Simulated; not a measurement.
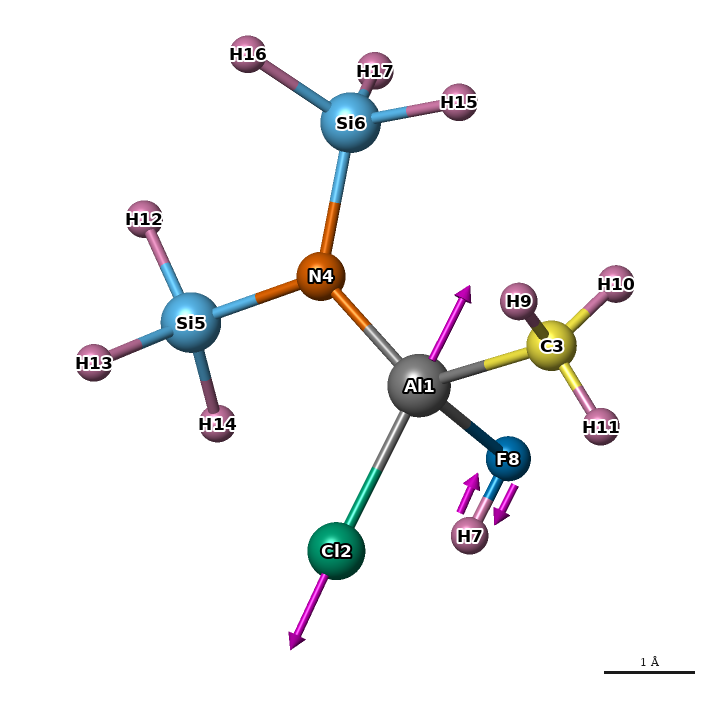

Arrows show the forces on the atoms, 0.6 Å of arrow for 1 eV/Å; forces under a tenth of the largest aren't drawn. Level of theory: PBE0-D4/def2-SVP.

Question: Along which bond is the force strongest?

Answer: Al1–Cl2, now 2.072 Å: the forces push its atoms apart, so a first step downhill lengthens it.

The PBE0-D4/def2-SVP run behind this (17 atoms in its input) took 2.7 min on one NVIDIA H100 GPU, with 4 threads of AMD EPYC 7R13. The host and GPU were shared with other jobs. The program was a development build.
